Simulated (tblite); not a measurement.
Geometry relaxation of GaH3O3 (charge −1)

The run: geometry relaxation of GaH3O3, charge −1, multiplicity 2. Method and program: GFN2-xTB geometry optimisation, gas phase (tblite 0.8.0).

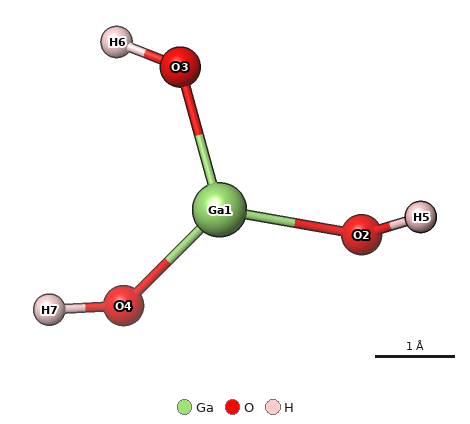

Figure 1. The starting structure (ball-and-stick view, seen at a tilt; atoms are numbered from 1 in the order of the input). Sticks mark near contacts.

## Key numbers

- outcome: converged
- total energy: −414.1259 eV
- hardware: 1 CPU thread, shared host
- wall time: 0.64 s
- peak memory: 0.17 GiB

## Input
```
{"job": {"kind": "relax", "xc": "GFN2-xTB", "basis": "xTB"}, "charge": -1, "multiplicity": 2}
Ga     0.708995     0.279478    -0.650732
O      1.995616    -0.989580    -1.182147
O      1.288358     2.081530    -0.755661
O     -1.064434    -0.068202    -1.126036
H      2.819012    -1.216959    -0.697227
H      0.734756     2.798852    -1.126355
H     -1.850619     0.413878    -0.781999
```

The first line tells a small driver script what to run in tblite; the rest is the geometry in Å.

Launch command:
```bash
OMP_NUM_THREADS=1 python <driver script> task.json out
```

## Output
```
step      E/eV     max force
  0    -413.75847    1.603
  1    -413.82955    0.642
  2    -413.84429    0.595
  3    -413.88378    0.370
  4    -413.89045    0.281
  5    -413.89345    0.149
  6    -413.89567    0.226
  7    -413.90233    0.379
  8    -413.91208    0.450
  9    -413.92275    0.389
 10    -413.93065    0.434
 11    -413.93848    0.332
 12    -413.94375    0.318
 13    -413.94721    0.219
 14    -413.94930    0.121
 15    -413.95055    0.120
 16    -413.95261    0.207
 17    -413.95749    0.335
 18    -413.96084    0.769
 19    -413.97031    0.322
 20    -413.97501    0.235
 21    -413.97613    0.495
 22    -413.97936    0.171
 23    -413.98103    0.126
 24    -413.98557    0.150
 25    -413.98732    0.206
 26    -413.99101    0.340
 27    -413.99517    0.250
 28    -413.99952    0.225
 29    -414.00056    0.086
 30    -414.00103    0.253
 31    -414.00199    0.137
 32    -414.00366    0.064
 33    -414.00805    0.107
 34    -414.00822    0.755
 35    -414.01335    0.150
 36    -414.01560    0.048
 37    -414.01235    0.694
 38    -414.01710    0.044
 39    -414.01765    0.061
 40    -414.01832    0.186
 41    -414.01867    0.084
 42    -414.01901    0.053
 43    -414.01921    0.081
 44    -414.01940    0.077
 45    -414.01966    0.064
 46    -414.02009    0.049
 47    -414.02046    0.039
 48    -414.02063    0.029
 49    -414.02071    0.024
 50    -414.02077    0.026
 51    -414.02094    0.036
 52    -414.02126    0.052
 53    -414.02169    0.084
 54    -414.02205    0.067
 55    -414.02224    0.023
 56    -414.02228    0.016
 57    -414.02229    0.016
 58    -414.02233    0.021
 59    -414.02242    0.034
 60    -414.02268    0.030
 61    -414.02221    0.282
 62    -414.02337    0.139
 63    -414.02377    0.063
 64    -414.01087    0.903
 65    -414.02405    0.049
 66    -414.02424    0.042
 67    -414.02442    0.143
 68    -414.02464    0.014
 69    -414.02468    0.020
 70    -414.02470    0.030
 71    -414.02473    0.032
 72    -414.02484    0.041
 73    -414.02497    0.046
 74    -414.02518    0.057
 75    -414.02533    0.043
 76    -414.02433    0.295
 77    -414.02543    0.059
 78    -414.02551    0.025
 79    -414.02562    0.097
 80    -414.02572    0.048
 81    -414.02603    0.037
 82    -414.02395    0.512
 83    -414.02637    0.085
 84    -414.02661    0.057
 85    -414.00083    1.365
 86    -414.02672    0.040
 87    -414.02682    0.037
 88    -414.01344    1.086
 89    -414.02703    0.043
 90    -414.02722    0.034
 91    -414.01471    1.071
 92    -414.02746    0.029
 93    -414.02768    0.020
 94    -414.01481    1.089
 95    -414.02794    0.020
 96    -414.02815    0.024
 97    -414.02156    0.836
 98    -414.02846    0.032
 99    -414.02868    0.048
100    -414.02815    0.392
101    -414.02908    0.080
102    -414.02923    0.103
103    -414.02944    0.195
104    -414.02960    0.148
105    -414.03010    0.068
106    -414.03035    0.080
107    -414.03052    0.097
108    -414.03063    0.071
109    -414.03095    0.029
110    -414.03110    0.051
111    -414.03129    0.071
112    -414.03154    0.075
113    -414.03185    0.073
114    -414.03202    0.223
115    -414.03269    0.104
116    -414.03317    0.070
117    -414.03351    0.123
118    -414.03388    0.149
119    -414.03452    0.113
120    -414.03485    0.125
121    -414.03553    0.137
122    -414.03357    0.495
123    -414.03745    0.125
124    -414.03885    0.097
125    -413.97818    1.973
126    -414.04009    0.082
127    -414.04085    0.083
128    -414.04052    0.537
129    -414.04278    0.089
130    -414.04341    0.092
131    -414.04361    0.333
132    -414.04428    0.142
133    -414.04460    0.119
134    -414.04528    0.063
135    -414.04542    0.078
136    -414.04560    0.081
137    -414.04623    0.092
138    -414.04680    0.088
139    -414.04780    0.186
140    -414.04903    0.240
141    -414.05024    0.239
142    -414.05195    0.198
143    -414.05370    0.228
144    -414.05730    0.307
145    -414.05909    0.173
146    -414.06028    0.361
147    -414.06178    0.179
148    -414.06331    0.144
149    -414.06603    0.192
150    -414.06709    0.184
151    -414.06827    0.144
152    -414.07041    0.348
153    -414.07205    0.264
154    -414.07430    0.242
155    -414.07577    0.186
156    -414.07754    0.152
157    -414.08007    0.727
158    -414.08484    0.135
159    -414.08748    0.143
160    -414.08690    0.626
161    -414.09112    0.133
162    -414.09242    0.147
163    -414.09282    0.451
164    -414.09536    0.129
165    -414.09633    0.091
166    -414.09787    0.242
167    -414.09904    0.157
168    -414.10127    0.169
169    -414.10373    0.243
170    -414.10412    0.613
171    -414.11092    0.205
172    -414.11448    0.221
173    -414.11413    0.715
174    -414.11841    0.225
175    -414.12025    0.094
176    -414.12103    0.118
177    -414.12154    0.135
178    -414.12220    0.115
179    -414.12300    0.094
180    -414.12383    0.079
181    -414.12416    0.091
182    -414.12435    0.042
183    -414.12453    0.038
184    -414.12473    0.048
185    -414.12493    0.028
186    -414.12504    0.040
187    -414.12511    0.041
188    -414.12517    0.036
189    -414.12524    0.032
190    -414.12537    0.036
191    -414.12550    0.043
192    -414.12560    0.036
193    -414.12568    0.026
194    -414.12574    0.020
195    -414.12581    0.014
196    -414.12585    0.015
197    -414.12587    0.012
198    -414.12588    0.010
199    -414.12588    0.004
```

## Trajectory as extended XYZ (Å, eV, eV/Å), 26 frames, from step=0 to step=199
```
7
Properties=species:S:1:pos:R:3:forces:R:3 step=0 energy=-413.75847
Ga    0.7090    0.2795   -0.6507    0.2420  -0.1320   0.7500
O     1.9956   -0.9896   -1.1821    1.1630  -0.6100   0.3040
O     1.2884    2.0815   -0.7557   -0.4670   1.1680  -0.5470
O    -1.0644   -0.0682   -1.1260   -1.5180   0.5020   0.1170
H     2.8190   -1.2170   -0.6972   -0.9660   0.3620  -0.5720
H     0.7348    2.7989   -1.1264    0.5500  -0.7300   0.3900
H    -1.8506    0.4139   -0.7820    0.9950  -0.5590  -0.4440
7
Properties=species:S:1:pos:R:3:forces:R:3 step=8 energy=-413.91208
Ga    0.7069    0.2445   -0.4943    0.1780   0.0400  -0.0970
O     1.9905   -1.0416   -1.2178   -0.4100   0.1140  -0.0230
O     1.3140    2.1093   -0.7988    0.1600  -0.3980   0.1360
O    -1.0837   -0.0607   -1.1827    0.3650  -0.1730  -0.1620
H     2.7912   -1.1466   -0.7165    0.1990   0.0700   0.0930
H     0.7051    2.7627   -1.1193   -0.2410   0.1170  -0.0910
H    -1.7923    0.4314   -0.7906   -0.2500   0.2300   0.1440
7
Properties=species:S:1:pos:R:3:forces:R:3 step=16 energy=-413.95261
Ga    0.7187    0.2338   -0.4092   -0.0900  -0.0140  -0.0550
O     1.8879   -1.0463   -1.1741   -0.1030  -0.0580   0.0270
O     1.3246    2.0303   -0.8252    0.1540  -0.0480   0.0750
O    -1.0023   -0.0245   -1.2242    0.1010  -0.0540  -0.0130
H     2.7522   -1.0114   -0.7771    0.2040   0.0350  -0.0190
H     0.6525    2.6456   -1.0998   -0.1080   0.0420  -0.0440
H    -1.7018    0.4716   -0.8104   -0.1580   0.0960   0.0290
7
Properties=species:S:1:pos:R:3:forces:R:3 step=24 energy=-413.98557
Ga    0.7049    0.2142   -0.3838   -0.0430   0.0830   0.0600
O     1.8806   -1.1183   -1.0294    0.1240  -0.0730   0.0050
O     1.3788    2.0271   -0.7937   -0.1110  -0.1010   0.0000
O    -1.0194    0.0128   -1.2234   -0.0350   0.0380   0.0100
H     2.8039   -0.8930   -0.9237   -0.0590   0.0480  -0.0470
H     0.6233    2.5267   -1.1005    0.0880   0.0220  -0.0060
H    -1.7404    0.5296   -0.8657    0.0360  -0.0170  -0.0230
7
Properties=species:S:1:pos:R:3:forces:R:3 step=32 energy=-414.00366
Ga    0.6850    0.1813   -0.3409   -0.0250  -0.0320  -0.0100
O     1.9183   -1.1604   -0.9466   -0.0060   0.0390   0.0320
O     1.3603    1.9580   -0.7736    0.0260   0.0170  -0.0030
O    -1.0237    0.0498   -1.2259   -0.0500  -0.0390  -0.0120
H     2.7989   -0.7954   -1.0170   -0.0370   0.0460  -0.0210
H     0.6516    2.4994   -1.1169    0.0510  -0.0260   0.0080
H    -1.7587    0.5663   -0.8994    0.0410  -0.0030   0.0050
7
Properties=species:S:1:pos:R:3:forces:R:3 step=40 energy=-414.01832
Ga    0.6323    0.1255   -0.2957    0.0160  -0.0110  -0.0170
O     1.9600   -1.1376   -0.8346    0.1240   0.0640  -0.0540
O     1.3887    1.8577   -0.7434   -0.0140   0.0400  -0.0090
O    -1.0598    0.0326   -1.2583   -0.0130  -0.0080   0.0350
H     2.7190   -0.6308   -1.1316   -0.1620  -0.0690   0.0580
H     0.7241    2.4255   -1.1288    0.0340   0.0030   0.0130
H    -1.7325    0.6262   -0.9277    0.0150  -0.0190  -0.0270
7
Properties=species:S:1:pos:R:3:forces:R:3 step=48 energy=-414.02063
Ga    0.6322    0.1184   -0.2976   -0.0070   0.0050   0.0140
O     1.9551   -1.1482   -0.8414   -0.0200   0.0170   0.0020
O     1.3956    1.8573   -0.7423    0.0130  -0.0180  -0.0060
O    -1.0636    0.0026   -1.2425    0.0120  -0.0190   0.0100
H     2.6853   -0.6015   -1.1267    0.0250  -0.0050  -0.0130
H     0.7512    2.4468   -1.1274   -0.0040   0.0100   0.0080
H    -1.7241    0.6236   -0.9423   -0.0190   0.0100  -0.0150
7
Properties=species:S:1:pos:R:3:forces:R:3 step=56 energy=-414.02228
Ga    0.6320    0.1276   -0.2817    0.0030  -0.0010  -0.0040
O     1.9415   -1.1363   -0.8477    0.0130  -0.0020   0.0080
O     1.4075    1.8520   -0.7576   -0.0060   0.0060  -0.0120
O    -1.0688   -0.0352   -1.2016   -0.0040   0.0040   0.0000
H     2.6787   -0.6009   -1.1380   -0.0120  -0.0080  -0.0020
H     0.7736    2.4747   -1.1066   -0.0040   0.0020   0.0130
H    -1.7329    0.6171   -0.9869    0.0100   0.0000  -0.0030
7
Properties=species:S:1:pos:R:3:forces:R:3 step=64 energy=-414.01087
Ga    0.6358    0.1371   -0.2776    0.0080   0.0000   0.0100
O     1.9466   -1.1453   -0.7783    0.1550   0.1080  -0.0980
O     1.4119    1.8275   -0.8856   -0.6140   0.6620  -0.0420
O    -1.0940   -0.1198   -1.1263   -0.3220   0.4480   0.0160
H     2.6337   -0.6166   -1.1923   -0.1480  -0.1160   0.0880
H     0.7835    2.5707   -0.9463    0.5780  -0.6750   0.0420
H    -1.6857    0.6453   -1.1136    0.3420  -0.4270  -0.0160
7
Properties=species:S:1:pos:R:3:forces:R:3 step=72 energy=-414.02484
Ga    0.6342    0.1297   -0.2783    0.0050   0.0020   0.0040
O     1.9527   -1.1446   -0.7874    0.0000  -0.0020  -0.0030
O     1.3988    1.8283   -0.8578   -0.0310   0.0270   0.0050
O    -1.0854   -0.0905   -1.1542   -0.0220   0.0230   0.0120
H     2.6430   -0.6136   -1.1819    0.0000   0.0000  -0.0030
H     0.7758    2.5416   -0.9821    0.0220  -0.0290  -0.0010
H    -1.6873    0.6479   -1.0784    0.0260  -0.0200  -0.0130
7
Properties=species:S:1:pos:R:3:forces:R:3 step=80 energy=-414.02572
Ga    0.6337    0.1346   -0.2602    0.0040  -0.0050   0.0030
O     1.9446   -1.1424   -0.7784    0.0280   0.0150  -0.0150
O     1.3812    1.8213   -0.8938   -0.0010   0.0020   0.0060
O    -1.1000   -0.1281   -1.0902   -0.0290   0.0380   0.0050
H     2.6187   -0.6161   -1.2074   -0.0220  -0.0170   0.0120
H     0.7985    2.5764   -0.9263   -0.0100  -0.0080  -0.0050
H    -1.6450    0.6535   -1.1638    0.0300  -0.0250  -0.0060
7
Properties=species:S:1:pos:R:3:forces:R:3 step=88 energy=-414.01344
Ga    0.6355    0.1216   -0.2174    0.0110   0.0060   0.0040
O     1.9565   -1.1437   -0.7502    0.1370   0.1020  -0.1350
O     1.3253    1.7989   -0.9336   -0.1380   0.2070   0.0410
O    -1.1323   -0.1342   -0.9846   -0.4170   0.9360  -0.3580
H     2.5792   -0.6266   -1.2680   -0.1380  -0.1130   0.1250
H     0.7710    2.5768   -0.8391    0.1350  -0.2030  -0.0350
H    -1.5036    0.7063   -1.3273    0.4100  -0.9350   0.3600
7
Properties=species:S:1:pos:R:3:forces:R:3 step=96 energy=-414.02815
Ga    0.6374    0.1277   -0.2352    0.0020  -0.0040  -0.0030
O     1.9507   -1.1451   -0.7663    0.0130   0.0050  -0.0140
O     1.3502    1.8116   -0.9132   -0.0070   0.0180   0.0110
O    -1.1168   -0.1277   -1.0272   -0.0140   0.0140   0.0130
H     2.5984   -0.6249   -1.2402   -0.0110  -0.0070   0.0100
H     0.7754    2.5732   -0.8797    0.0030  -0.0170  -0.0080
H    -1.5636    0.6842   -1.2584    0.0140  -0.0090  -0.0090
7
Properties=species:S:1:pos:R:3:forces:R:3 step=104 energy=-414.02960
Ga    0.6428    0.1159   -0.2177   -0.0030   0.0000  -0.0010
O     1.9591   -1.1492   -0.7691    0.0140   0.0090  -0.0250
O     1.3385    1.8045   -0.8978   -0.0370   0.0600   0.0050
O    -1.1263   -0.1069   -0.9906   -0.0690   0.1190  -0.0320
H     2.5917   -0.6235   -1.2576   -0.0120  -0.0140   0.0190
H     0.7373    2.5474   -0.8790    0.0410  -0.0470  -0.0040
H    -1.5115    0.7108   -1.3084    0.0670  -0.1270   0.0370
7
Properties=species:S:1:pos:R:3:forces:R:3 step=112 energy=-414.03154
Ga    0.6580    0.1210   -0.2126    0.0060   0.0030   0.0000
O     1.9355   -1.1668   -0.8185   -0.0050   0.0100   0.0020
O     1.3189    1.8351   -0.8816    0.0310  -0.0520  -0.0070
O    -1.1333   -0.0811   -0.9253   -0.0500   0.0540  -0.0140
H     2.6254   -0.6613   -1.2442    0.0100   0.0150  -0.0030
H     0.6787    2.5423   -0.8793   -0.0170   0.0310   0.0100
H    -1.4515    0.7100   -1.3586    0.0240  -0.0600   0.0130
7
Properties=species:S:1:pos:R:3:forces:R:3 step=120 energy=-414.03485
Ga    0.6442    0.1137   -0.2033    0.0050   0.0300  -0.0240
O     1.9143   -1.1536   -0.8666    0.0360   0.0210  -0.0220
O     1.3037    1.8246   -0.8853   -0.0650   0.0510  -0.0060
O    -1.1811   -0.0768   -0.8552    0.0140   0.0920  -0.0180
H     2.6386   -0.6522   -1.2392   -0.0530  -0.0070   0.0290
H     0.7094    2.5742   -0.8557    0.0610  -0.1070   0.0230
H    -1.3974    0.6691   -1.4149    0.0030  -0.0790   0.0180
7
Properties=species:S:1:pos:R:3:forces:R:3 step=128 energy=-414.04052
Ga    0.6570    0.1310   -0.2091    0.0170  -0.0370   0.0450
O     1.8726   -1.1433   -0.9715    0.0380   0.0450  -0.0050
O     1.2841    1.8143   -0.9329    0.0000   0.1430   0.0120
O    -1.1951    0.0052   -0.7326   -0.1540   0.2980  -0.4200
H     2.6514   -0.6362   -1.1975   -0.0510  -0.0380  -0.0140
H     0.7161    2.5660   -0.7675    0.0520  -0.0790  -0.0180
H    -1.3544    0.5620   -1.5090    0.0970  -0.3320   0.4000
7
Properties=species:S:1:pos:R:3:forces:R:3 step=136 energy=-414.04560
Ga    0.6517    0.1275   -0.2090    0.0010   0.0110  -0.0050
O     1.8730   -1.1289   -0.9855   -0.0080  -0.0030   0.0130
O     1.3170    1.8116   -0.9257    0.0240  -0.0320   0.0230
O    -1.2179    0.0139   -0.7213    0.0010   0.0470  -0.0460
H     2.6437   -0.6062   -1.1993   -0.0150  -0.0150  -0.0280
H     0.7421    2.5548   -0.7644   -0.0340   0.0570   0.0020
H    -1.3778    0.5263   -1.5151    0.0310  -0.0640   0.0390
7
Properties=species:S:1:pos:R:3:forces:R:3 step=144 energy=-414.05730
Ga    0.6588    0.1655   -0.1946    0.0340   0.0810   0.0640
O     1.8083   -1.1058   -1.0489    0.0260   0.0100  -0.0510
O     1.3647    1.8710   -0.8370   -0.1360   0.1140   0.0190
O    -1.2200    0.0793   -0.6525   -0.0370   0.0830  -0.2940
H     2.6001   -0.6290   -1.2935   -0.0560  -0.0230   0.0110
H     0.7764    2.6178   -0.7131    0.1090  -0.1720  -0.0100
H    -1.3567    0.3002   -1.5806    0.0600  -0.0930   0.2600
7
Properties=species:S:1:pos:R:3:forces:R:3 step=152 energy=-414.07041
Ga    0.6739    0.2484   -0.1478   -0.0210  -0.1080  -0.0950
O     1.7107   -1.0692   -1.0854    0.0840   0.0800  -0.0580
O     1.3993    1.9341   -0.7840    0.0030  -0.0220   0.0170
O    -1.1950    0.1220   -0.6592    0.0070   0.0620  -0.2780
H     2.4999   -0.6581   -1.4411   -0.1320  -0.0310   0.0910
H     0.8202    2.6652   -0.5847   -0.0230   0.0410  -0.0130
H    -1.2772    0.0565   -1.6180    0.0810  -0.0210   0.3370
7
Properties=species:S:1:pos:R:3:forces:R:3 step=160 energy=-414.08690
Ga    0.6792    0.2497   -0.1622    0.0120   0.0310   0.0110
O     1.5691   -1.0166   -1.2887    0.2780   0.1490  -0.0270
O     1.4761    1.9682   -0.6594   -0.0640  -0.0500   0.0320
O    -1.1747    0.1935   -0.6509   -0.0540  -0.1460  -0.6000
H     2.4112   -0.5919   -1.4700   -0.1730  -0.1560  -0.0110
H     0.8474    2.6776   -0.5425    0.0190  -0.0170   0.0010
H    -1.1766   -0.1815   -1.5464   -0.0170   0.1890   0.5960
7
Properties=species:S:1:pos:R:3:forces:R:3 step=168 energy=-414.10127
Ga    0.6836    0.2395   -0.1291    0.0300  -0.0060  -0.0550
O     1.5646   -0.9937   -1.3092    0.1560   0.0520  -0.0400
O     1.4849    1.9515   -0.5589   -0.0150   0.0140   0.0310
O    -1.1557    0.2702   -0.6928   -0.0170   0.0170  -0.0570
H     2.3836   -0.5727   -1.5746   -0.1130  -0.0820   0.0480
H     0.8052    2.6216   -0.5391    0.0090   0.0190   0.0100
H    -1.1344   -0.2173   -1.5164   -0.0490  -0.0160   0.0640
7
Properties=species:S:1:pos:R:3:forces:R:3 step=176 energy=-414.12103
Ga    0.7141    0.2364   -0.2062   -0.0030   0.0150  -0.0080
O     1.5954   -0.9598   -1.4357    0.0660  -0.0020  -0.0210
O     1.5108    1.9853   -0.4171    0.0230  -0.0290   0.0010
O    -1.1337    0.3753   -0.7404   -0.0260  -0.0630  -0.0960
H     2.4700   -0.6171   -1.6140   -0.0610  -0.0210   0.0130
H     0.7869    2.5967   -0.5302   -0.0230   0.0430   0.0170
H    -1.3119   -0.3178   -1.3764    0.0240   0.0570   0.0940
7
Properties=species:S:1:pos:R:3:forces:R:3 step=184 energy=-414.12473
Ga    0.7130    0.2589   -0.2493    0.0150   0.0020   0.0030
O     1.5826   -0.9516   -1.4777    0.0160  -0.0090   0.0040
O     1.5140    2.0105   -0.4231    0.0200  -0.0370   0.0000
O    -1.1394    0.3773   -0.7721    0.0040  -0.0070  -0.0170
H     2.4768   -0.6540   -1.6311   -0.0160   0.0060  -0.0020
H     0.7980    2.6406   -0.4429   -0.0260   0.0400   0.0040
H    -1.3132   -0.3827   -1.3239   -0.0120   0.0060   0.0080
7
Properties=species:S:1:pos:R:3:forces:R:3 step=192 energy=-414.12560
Ga    0.7081    0.2454   -0.2619    0.0150  -0.0030  -0.0040
O     1.6078   -0.9599   -1.4759   -0.0100  -0.0080   0.0100
O     1.5199    1.9884   -0.4285   -0.0220   0.0280   0.0030
O    -1.1423    0.3900   -0.7898   -0.0030   0.0040  -0.0030
H     2.4857   -0.6209   -1.6362   -0.0030   0.0070  -0.0040
H     0.8188    2.6376   -0.4226    0.0240  -0.0210   0.0020
H    -1.3664   -0.3816   -1.3053   -0.0010  -0.0070  -0.0040
7
Properties=species:S:1:pos:R:3:forces:R:3 step=199 energy=-414.12588
Ga    0.7069    0.2470   -0.2598    0.0000   0.0000   0.0020
O     1.6037   -0.9669   -1.4644    0.0030   0.0010  -0.0010
O     1.5243    1.9885   -0.4293    0.0030  -0.0020   0.0000
O    -1.1424    0.3859   -0.7984    0.0010   0.0030   0.0010
H     2.4679   -0.6072   -1.6533   -0.0020  -0.0010   0.0000
H     0.8297    2.6431   -0.4062   -0.0030   0.0020   0.0000
H    -1.3585   -0.3914   -1.3088   -0.0010  -0.0030  -0.0020
```

Hardware: one thread of AMD EPYC 9R45. The machine was shared with other jobs.
